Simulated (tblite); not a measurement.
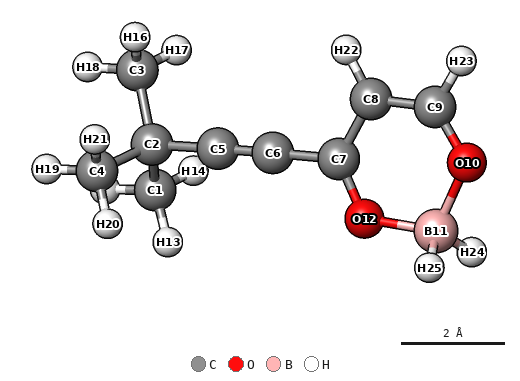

Starting structure of C9H13BO2. The picture is a ball-and-stick view, seen at a tilt.

Theory: GFN2-xTB geometry optimisation, gas phase in tblite 0.8.0.

```xyz
25

C    -2.4841   -0.7842   -1.4469
C    -2.1405   -0.2215   -0.0710
C    -2.7969    1.1320    0.1565
C    -2.5734   -1.2024    1.0234
C    -0.6941   -0.0776    0.0173
C     0.5006    0.0348    0.0548
C     1.9234    0.1577    0.0690
C     2.4981    1.3303    0.6103
C     3.8761    1.4163    0.5955
O     4.6600    0.5475    0.1414
B     4.1272   -0.7646   -0.4824
O     2.5939   -0.8086   -0.4051
H    -1.9823   -1.7204   -1.6148
H    -2.2002   -0.0786   -2.2263
H    -3.5681   -0.9430   -1.5075
H    -2.5518    1.5401    1.1422
H    -2.4861    1.8476   -0.6045
H    -3.8878    1.0215    0.0955
H    -3.6509   -1.3458    0.9949
H    -2.0832   -2.1717    0.8987
H    -2.3117   -0.8243    2.0210
H     1.8715    2.1096    1.0068
H     4.3553    2.3190    1.0193
H     4.4243   -0.7781   -1.6334
H     4.5479   -1.6630    0.1727
```

> What does the optimiser find from here?

After 39 geometry steps the energy has fallen by 2.43 kJ/mol. The atom that moves furthest after the best rigid fit is H13 (0.064 Å). By element the largest moves are H 0.064 Å, O 0.043 Å, C 0.034 Å, B 0.016 Å. Among the contacts that change: C9–H23 1.106 → 1.093 Å, C1–H13 1.075 → 1.088 Å, C2–C3 1.521 → 1.533 Å, C1–H15 1.097 → 1.088 Å. Cost: 0.42 s on 2 threads of AMD EPYC 7B13, on a shared host.

Final geometry:

```xyz
25

C    -2.5181   -0.7856   -1.4436
C    -2.1362   -0.2326   -0.0646
C    -2.7884    1.1364    0.1609
C    -2.5657   -1.2137    1.0342
C    -0.6920   -0.0867   -0.0145
C     0.5047    0.0483    0.0240
C     1.9217    0.1706    0.0461
C     2.4882    1.3337    0.5999
C     3.8680    1.4222    0.6083
O     4.6637    0.5495    0.1586
B     4.1344   -0.7582   -0.4698
O     2.5998   -0.7840   -0.4397
H    -2.0405   -1.7478   -1.6136
H    -2.2027   -0.1028   -2.2294
H    -3.5964   -0.9142   -1.5059
H    -2.5165    1.5323    1.1368
H    -2.4648    1.8425   -0.6006
H    -3.8710    1.0442    0.1124
H    -3.6443   -1.3507    1.0018
H    -2.0856   -2.1792    0.8922
H    -2.2916   -0.8337    2.0158
H     1.8658    2.1138    0.9979
H     4.3439    2.3090    1.0344
H     4.4696   -0.7763   -1.6117
H     4.5211   -1.6646    0.1976
```

The end point in the same view:

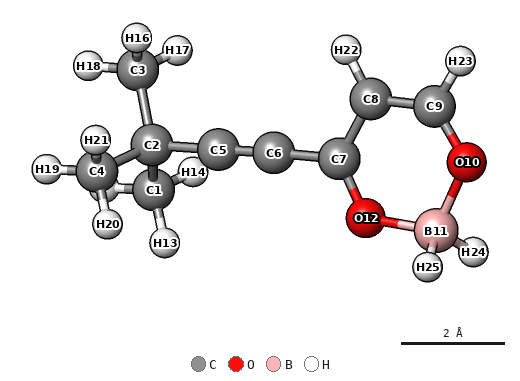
